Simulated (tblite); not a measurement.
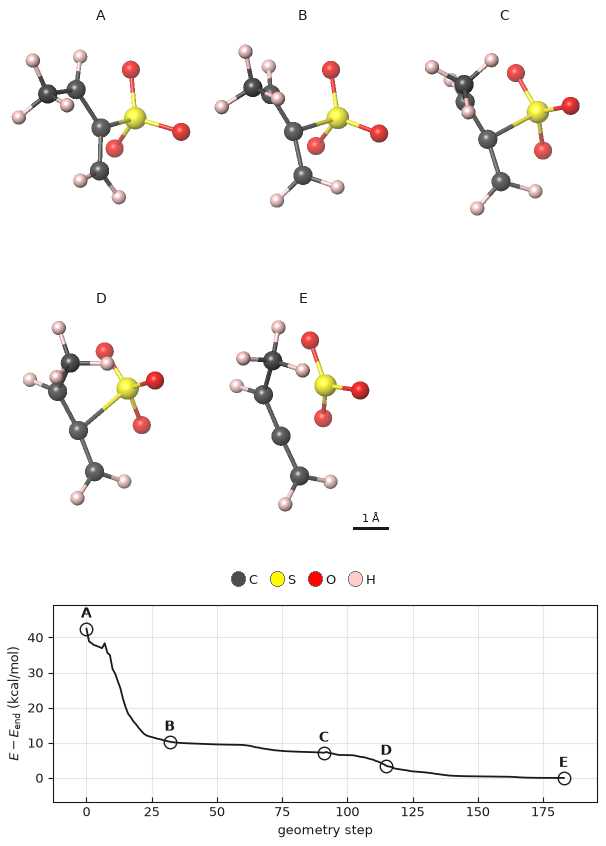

Frames of a relaxation of C$_{4}$H$_{6}$O$_{3}$S, marked on the history of the run. Style: ball-and-stick. Shown from a free direction.

Method: GFN2-xTB geometry optimisation, gas phase (tblite). 

> Describe the path.

The atom that moves furthest after the best rigid fit is an H atom (2.80 Å). Largest moves by element: H 2.80 Å, O 1.52 Å, C 1.03 Å, S 0.83 Å. Near-neighbour distances that change, for instance: C–S 2.851 → 2.218 Å, C–S 1.823 → 2.325 Å, C–S 2.710 → 3.017 Å, C–C 1.470 → 1.321 Å. Among the angles between lasting bonds that change: C–C–C 123.6° → 177.8°, O–S–O 113.8° → 118.0°, O–S–O 114.3° → 118.5°. Groups turn about C–C by about 170°. Over 183 geometry steps the energy falls by 42.5 kcal/mol. The run took 3.8 s on 1 thread of Intel(R) Xeon(R) Processor @ 2.50GHz (shared host). From step 0 to 32: an H atom moves most (1.36 Å), energy −32.2 kcal/mol. From step 32 to 91: an H atom moves most (1.29 Å), energy −3.13 kcal/mol. From step 91 to 115: an H atom moves most (1.12 Å), energy −3.73 kcal/mol. From step 115 to 183: O and H atoms move most (0.72 Å), energy −3.44 kcal/mol.
